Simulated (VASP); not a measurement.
# Core levels calculation of AgF$_{4}$ (part 1 of 2)

- system: AgF$_{4}$ (5 atoms in the cell)
- method: Kohn-Sham DFT of a periodic cell, PW91 with D3(BJ), spin-orbit coupling, VASP PAW PBE potentials, soft, no spin polarisation (VASP 6.6.1)

The structure was built on a prototype by a generator; it need not be a known phase.

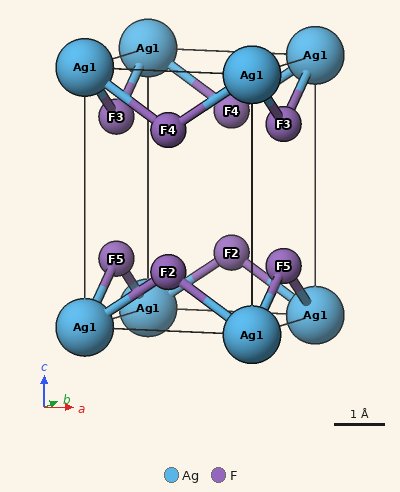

The structure (ball-and-stick view of the cell of the calculation, seen slightly off an axis; atoms are numbered from 1 in the order of the input). Near neighbours in the crystal (not all of them lie inside the picture): Ag has 8 F at 2.17 Å; F has 2 Ag at 2.17 Å.

**INCAR**
```
PREC = Accurate
ENCUT = 400
EDIFF = 1E-6
ISMEAR = 0
SIGMA = 0.05
LREAL = F
LASPH = T
NELM = 80
ALGO = VeryFast
ISIF = 2
LWAVE = F
LCHARG = F
MAGMOM = 0 0 0 0 0 0 0 0 0 0 0 0 0 0 0
LORBIT = 11
LSORBIT = T
GGA_COMPAT = F
LMAXMIX = 4
GGA = 91
IVDW = 12
VDW_S6 = 1.0
VDW_S8 = 1.9598
VDW_A1 = 0.6319
VDW_A2 = 4.5718
ICORELEVEL = 1
```

**KPOINTS**
```
regular mesh
0
Gamma
  2 2 1
```

**POSCAR**
```
AgF4
1.0
    3.6206400000      0.0000000000      0.0000000000
    0.0000000000      3.6206400000      0.0000000000
    0.0000000000      0.0000000000      5.2994100000
Ag F
1 4
Direct
    0.0000000000      0.0000000000      0.0000000000
    0.5000000000      0.0000000000      0.2266600000
    0.0000000000      0.5000000000      0.7733400000
    0.5000000000      0.0000000000      0.7733400000
    0.0000000000      0.5000000000      0.2266600000
```

Machine: 1 thread of Intel Xeon (Granite Rapids), 192 GiB of memory available, shared host.

Command:
```bash
cat potpaw_PBE.64/Ag/POTCAR potpaw_PBE.64/F_s/POTCAR > POTCAR
mpirun -np 1 vasp_ncl > vasp.out
```

**OSZICAR**
```
N       E                     dE             d eps       ncg     rms          rms(c)
RMM:   1     0.481483587051E+03    0.48148E+03   -0.15896E+04   138   0.127E+03
RMM:   2     0.912595942311E+02   -0.39022E+03   -0.44323E+03   138   0.394E+02
RMM:   3     0.102170171667E+00   -0.91157E+02   -0.10315E+03   138   0.174E+02
RMM:   4    -0.154490037161E+02   -0.15551E+02   -0.14842E+02   138   0.795E+01
RMM:   5    -0.203773143380E+02   -0.49283E+01   -0.33672E+01   138   0.378E+01
RMM:   6    -0.213437838274E+02   -0.96647E+00   -0.70956E+00   138   0.165E+01
RMM:   7    -0.215178843206E+02   -0.17410E+00   -0.15450E+00   138   0.733E+00
RMM:   8    -0.215568387447E+02   -0.38954E-01   -0.37990E-01   138   0.331E+00
RMM:   9    -0.215690831687E+02   -0.12244E-01   -0.12246E-01   305   0.163E+00
RMM:  10    -0.215716773865E+02   -0.25942E-02   -0.25139E-02   309   0.754E-01
RMM:  11    -0.215720044240E+02   -0.32704E-03   -0.33873E-03   309   0.294E-01
RMM:  12    -0.215720801865E+02   -0.75762E-04   -0.81398E-04   315   0.152E-01    0.245E+01
RMM:  13    -0.172255469461E+02    0.43465E+01   -0.48706E+01   552   0.534E+01    0.388E+01
RMM:  14    -0.130819922309E+02    0.41436E+01   -0.57582E+00   552   0.191E+01    0.120E+01
RMM:  15    -0.127363705362E+02    0.34562E+00   -0.56055E-01   546   0.654E+00    0.465E+00
RMM:  16    -0.127000287748E+02    0.36342E-01   -0.80021E-02   503   0.204E+00    0.266E+00
RMM:  17    -0.126827330818E+02    0.17296E-01   -0.16057E-02   419   0.100E+00    0.877E-01
RMM:  18    -0.126839100741E+02   -0.11770E-02   -0.78973E-04   302   0.286E-01    0.499E-01
RMM:  19    -0.126840524294E+02   -0.14236E-03   -0.59516E-04   300   0.210E-01    0.232E-01
RMM:  20    -0.126840436979E+02    0.87316E-05   -0.10492E-04   298   0.105E-01    0.936E-02
RMM:  21    -0.126840563800E+02   -0.12682E-04   -0.64431E-05   300   0.720E-02    0.313E-02
RMM:  22    -0.126840546541E+02    0.17259E-05   -0.54150E-06   282   0.229E-02    0.125E-02
RMM:  23    -0.126840546290E+02    0.25057E-07   -0.12048E-06   188   0.861E-03
   1 F= -.13035303E+02 E0= -.13025185E+02  d E =-.202369E-01  mag=     0.0000    -0.0000    -0.0000
```

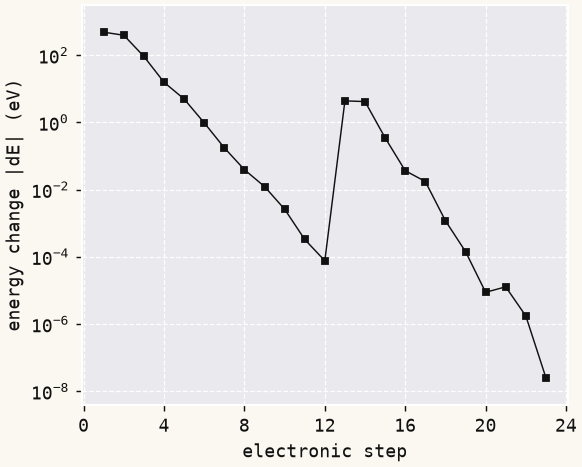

Convergence of the self-consistent field: energy change |dE| against the electronic step. It takes 23 electronic steps.

**Parts of OUTCAR**
```
PREC = Accurate
   ENCUT = 400
   EDIFF = 1E-6
   ISMEAR = 0
   LREAL = F
   LASPH = T
   NELM = 80
   ISIF = 2
   LORBIT = 11
   LSORBIT = T
   GGA = 91
   IVDW = 12
   VDW_S6 = 1.0
   VDW_S8 = 1.9598
   VDW_A1 = 0.6319
   VDW_A2 = 4.5718
     VDW_S6 = 1
     VDW_S8 = 1.96
     VDW_A1 = 0.632
     VDW_A2 = 4.572
 IVDW          = 12
 VDW_S6        =  1.00000000  s6, scaling of the dipole-dipole dispersion
 VDW_S8        =  1.95980000  s8, scaling of the dipole-quadrupole dispersion
 VDW_A1        =  0.63190000  a1, scaling of the critical radii
 VDW_A2        =  4.57180000  a2, offset of the critical radii
 VDW_RADIUS    = 50.20216178  two-body interaction cutoff (in Angstroms)
 VDW_CNRADIUS  = 21.16708996  CN, coordination number cutoff (in Angstroms)

 ion  position               nearest neighbor table
   1  0.000  0.000  0.000-   2 2.17   3 2.17   4 2.17   5 2.17   3 2.17   5 2.17   2 2.17   4 2.17

   2  0.500  0.000  0.227-   1 2.17   1 2.17
   3  0.000  0.500  0.773-   1 2.17   1 2.17
   4  0.500  0.000  0.773-   1 2.17   1 2.17
   5  0.000  0.500  0.227-   1 2.17   1 2.17

  LATTYP: Found a simple tetragonal cell.
 ALAT       =     3.6206400000
 C/A-ratio  =     1.4636666446

  Lattice vectors:

 A1 = (   3.6206400000,   0.0000000000,   0.0000000000)
 A2 = (   0.0000000000,   3.6206400000,   0.0000000000)
 A3 = (   0.0000000000,   0.0000000000,   5.2994100000)

Analysis of symmetry for initial positions (statically):
=====================================================================
 Subroutine PRICEL returns:
 Original cell was already a primitive cell.

 Routine SETGRP: Setting up the symmetry group for a
 simple tetragonal supercell.

 Subroutine GETGRP returns: Found 16 space group operations
 (whereof 16 operations were pure point group operations)
 out of a pool of 16 trial point group operations.

The static configuration has the point symmetry D_4h.

Analysis of symmetry for dynamics (positions and initial velocities):
=====================================================================
 Subroutine PRICEL returns:
 Original cell was already a primitive cell.

 Routine SETGRP: Setting up the symmetry group for a
 simple tetragonal supercell.

 Subroutine GETGRP returns: Found 16 space group operations
 (whereof 16 operations were pure point group operations)
 out of a pool of 16 trial point group operations.

The dynamic configuration has the point symmetry D_4h.

Analysis of structural, dynamic, and magnetic symmetry:
=====================================================================
 Subroutine PRICEL returns:
 Original cell was already a primitive cell.

 Routine SETGRP: Setting up the symmetry group for a
 simple tetragonal supercell.

 Subroutine GETGRP returns: Found 16 space group operations
 (whereof 16 operations were pure point group operations)
 out of a pool of 16 trial point group operations.

The overall configuration has the point symmetry D_4h.

 Subroutine INISYM returns: Found 16 space group operations
 (whereof 16 operations are pure point group operations),
 and found     1 'primitive' translations

----------------------------------------------------------------------------------------

                                     Primitive cell

  volume of cell :      69.4701

  direct lattice vectors                    reciprocal lattice vectors
     3.620640000  0.000000000  0.000000000     0.276194264  0.000000000  0.000000000
     0.000000000  3.620640000  0.000000000     0.000000000  0.276194264  0.000000000
     0.000000000  0.000000000  5.299410000     0.000000000  0.000000000  0.188700252

  length of vectors
     3.620640000  3.620640000  5.299410000     0.276194264  0.276194264  0.188700252

  position of ions in fractional coordinates (direct lattice)
     0.000000000  0.000000000  0.000000000
     0.500000000  0.000000000  0.226660000
     0.000000000  0.500000000  0.773340000
     0.500000000  0.000000000  0.773340000
     0.000000000  0.500000000  0.226660000

  ion indices of the primitive-cell ions
   primitive index   ion index
                 1           1
                 2           2
                 3           3
                 4           4
                 5           5

----------------------------------------------------------------------------------------

 KPOINTS: regular mesh

Automatic generation of k-mesh.
 Grid dimensions read from file:
 generate k-points for:    2    2    1

 Generating k-lattice:

  Cartesian coordinates                     Fractional coordinates (reciprocal lattice)
     0.138097132  0.000000000  0.000000000     0.500000000  0.000000000  0.000000000
     0.000000000  0.138097132  0.000000000     0.000000000  0.500000000  0.000000000
     0.000000000  0.000000000  0.188700252     0.000000000  0.000000000  1.000000000

  Length of vectors
     0.138097132  0.138097132  0.188700252

  Shift w.r.t. Gamma in fractional coordinates (k-lattice)
     0.000000000  0.000000000  0.000000000

 Subroutine IBZKPT returns following result:
 ===========================================

 Found      3 irreducible k-points:

 Following reciprocal coordinates:
            Coordinates               Weight
  0.000000  0.000000  0.000000      1.000000
  0.500000  0.000000  0.000000      2.000000
  0.500000  0.500000  0.000000      1.000000
   k-points           NKPTS =      3   k-points in BZ     NKDIM =      3   number of bands    NBANDS=     46
   number of dos      NEDOS =    301   number of ions     NIONS =      5
   total plane-waves  NPLWV =  20736
   dimension x,y,z NGX =    24 NGY =   24 NGZ =   36
   dimension x,y,z NGXF=    48 NGYF=   48 NGZF=   72
   ions per type =               1   4
   NGX,Y,Z   is equivalent  to a cutoff of  11.02, 11.02, 11.29 a.u.
   NGXF,Y,Z  is equivalent  to a cutoff of  22.04, 22.04, 22.59 a.u.
 SYSTEM =  unknown system
   PREC   = accura    normal or accurate (medium, high low for compatibility)
   ISTART =      0    job   : 0-new  1-cont  2-samecut
   ICHARG =      2    charge: 1-file 2-atom 10-const
   ISPIN  =      1    spin polarized calculation?
   LNONCOLLINEAR =      T non collinear calculations
   LSORBIT =      T    spin-orbit coupling
   LASPH  =      T    aspherical Exc in radial PAW
   ENCUT  =  400.0 eV  29.40 Ry    5.42 a.u.   5.90  5.90  8.64*2*pi/ulx,y,z
   NELM   =     80;   NELMIN=  2; NELMDL=-12     # of ELM steps
   EDIFF  = 0.1E-05   stopping-criterion for ELM
   LREAL  =      F    real-space projection
   EDIFFG = 0.1E-04   stopping-criterion for IOM
   NSW    =      0    number of steps for IOM
   IBRION =     -1    ionic relax: 0-MD 1-quasi-New 2-CG
   NFREE  =      0    steps in history (QN), initial steepest desc. (CG)
   ISIF   =      2    stress and relaxation
   ISYM   =      2    0-nonsym 1-usesym 2-fastsym
   POTIM  = 0.5000    time-step for ionic-motion
   TEBEG  =    0.0;   TEEND  =   0.0 temperature during run
   PSTRESS=    0.0 pullay stress
   NELECT =      39.0000    total number of electrons
   NUPDOWN=      -1.0000    fix difference up-down
   EMIN   =  10.00;   EMAX   =-10.00  energy-range for DOS
   EFERMI =   0.00;   METHOD = LEGACY
   ISMEAR =     0;   SIGMA  =   0.05  broadening in eV -4-tet -1-fermi 0-gaus
   EFERMI_NEDOS =   21; number of points for ismear=-14 and -15
   IALGO  =     48    algorithm
   IMIX   =      4    mixing-type and parameters
     AMIX     =   0.40;   BMIX     =  1.00
     AMIX_MAG =   1.60;   BMIX_MAG =  1.00
  volume/ion in A,a.u.               =      13.89        93.76
  Fermi-wavevector in a.u.,A,eV,Ry     =   1.350507  2.552089 24.815260  1.823870
  Thomas-Fermi vector in A             =   2.478006
   LORBIT       =     11    0 simple, 1 ext, 2 COOP (PROOUT), +10 PAW based schemes
   GGA     = 91    functional components
   LHFCALC =     F    Hartree Fock is set to
   AEXX    =    0.0000 exact exchange contribution
   IVDW    =    12    specifies the selected vdW correction
   LEPSILON=     F    determine dielectric tensor
   LRPA    =     F    only Hartree local field effects (RPA)
 RMM-DIIS sequential band-by-band
 Gauss-broadening in eV      SIGMA  =   0.05
  energy-cutoff  :      400.00
  volume of cell :       69.47
 maximum number of plane-waves:      2560
 NGX is ok and might be reduce to    24
   NGX = 11   NGY = 11   NGZ = 17

 number of electron      38.9999929 magnetization      -0.0000000      0.0000000      0.0000000

 number of electron      38.9999929 magnetization      -0.0000000     -0.0000000     -0.0000000

 number of electron      38.9999929 magnetization       0.0000000      0.0000000      0.0000000

 number of electron      38.9999929 magnetization      -0.0000000     -0.0000000      0.0000000

 Free energy of the ion-electron system (eV)
  ---------------------------------------------------
  ext. energy  EPLUGINS =         0.00000000
  ---------------------------------------------------
  free energy    TOTEN  =       -12.68405463 eV

  energy without entropy =      -12.66381772  energy(sigma->0) =      -12.67393618

 the core state eigenenergies are
   1-  1s -25324.7238  2s  -3728.3294  2p  -3343.8470  3s   -682.9720  3p   -556.7396
       3d   -357.8496  4s    -93.6225  4p    -56.9410
   2-  1s   -654.1480
   3-  1s   -654.1480
   4-  1s   -654.1480
   5-  1s   -654.1480

 E-fermi :  -1.5610     XC(G=0):  -9.2698     alpha+bet : -7.2826

 val. band max:       -1.5705864591   @ k =   0.5000   0.0000   0.0000
 cond. band min:      -1.3311822148   @ k =   0.0000   0.0000   0.0000
 fundamental gap:      0.2394042442
 Fermi energy:        -1.5610176798

 k-point     1 :       0.0000    0.0000    0.0000
  band No.  band energies     occupation
      1     -22.8976      1.00000
      2     -22.8976      1.00000
      3     -22.2749      1.00000
      4     -22.2749      1.00000
      5     -22.0108      1.00000
      6     -22.0108      1.00000
      7     -21.4852      1.00000
      8     -21.4852      1.00000
      9      -7.2532      1.00000
     10      -7.2532      1.00000
     11      -7.1253      1.00000
     12      -7.1253      1.00000
     13      -6.4846      1.00000
     14      -6.4846      1.00000
     15      -6.2777      1.00000
     16      -6.2777      1.00000
     17      -4.9260      1.00000
     18      -4.9260      1.00000
     19      -4.9111      1.00000
     20      -4.9111      1.00000
     21      -4.7491      1.00000
     22      -4.7491      1.00000
     23      -3.8142      1.00000
     24      -3.8142      1.00000
     25      -2.5568      1.00000
     26      -2.5568      1.00000
     27      -2.4988      1.00000
     28      -2.4988      1.00000
     29      -2.4806      1.00000
     30      -2.4806      1.00000
     31      -2.4344      1.00000
     32      -2.4344      1.00000
     33      -2.4149      1.00000
     34      -2.4149      1.00000
     35      -2.0160      1.00000
     36      -2.0160      1.00000
     37      -1.6013      0.87290
     38      -1.6013      0.87290
     39      -1.3312      0.00000
     40      -1.3312      0.00000
     41      -1.2004      0.00000
     42      -1.2004      0.00000
     43       4.8888      0.00000
     44       4.8888      0.00000
     45      11.3285      0.00000
     46      11.4594      0.00000
```

Time and hardware: the VASP run behind this (5 atoms in its input) took 30 s of wall time on one MPI rank of Intel Xeon 6975P-C (Granite Rapids). The machine was shared with other jobs, which can slow a run.
